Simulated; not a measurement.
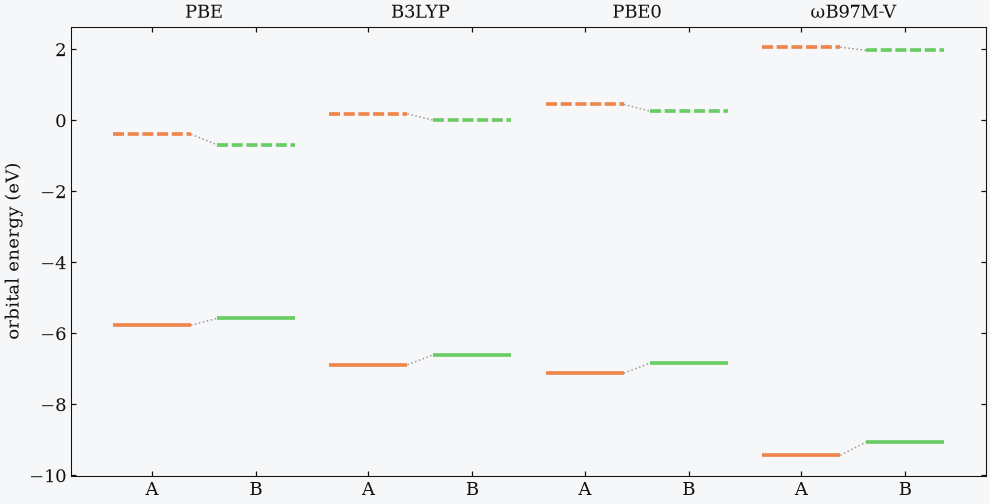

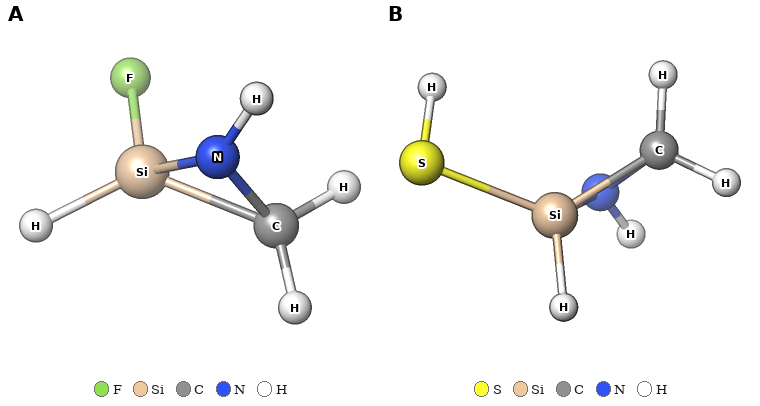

One change: A, CH₄FNSi (SMILES F[Si@H]1CN1), becomes B, CH₅NSSi (SMILES S[Si@@H]1CN1). F on Si is replaced by SH. HOMO (solid) and LUMO (dashed) computed in def2-TZVPP at PBE0-D4/def2-TZVP geometries, both minima by their frequencies, gas phase. Empty levels above zero depend strongly on the basis.

> What does the change do to HOMO and LUMO?

PBE: the HOMO rises by 0.19 eV, the LUMO falls by 0.29 eV, and the separation goes from 5.38 to 4.89 eV. B3LYP: the HOMO rises by 0.28 eV, the LUMO falls by 0.18 eV, and the separation goes from 7.07 to 6.61 eV. PBE0: the HOMO rises by 0.29 eV, the LUMO falls by 0.19 eV, and the separation goes from 7.57 to 7.10 eV. ωB97M-V: the HOMO rises by 0.38 eV, the LUMO falls by 0.09 eV, and the separation goes from 11.50 to 11.03 eV.

> Do the functionals agree on the effect?

They agree on the direction for both levels; the HOMO shift lies between 0.19 and 0.38 eV and the LUMO shift between −0.29 and −0.09 eV, while the separations themselves differ by up to 6.1 eV between functionals.
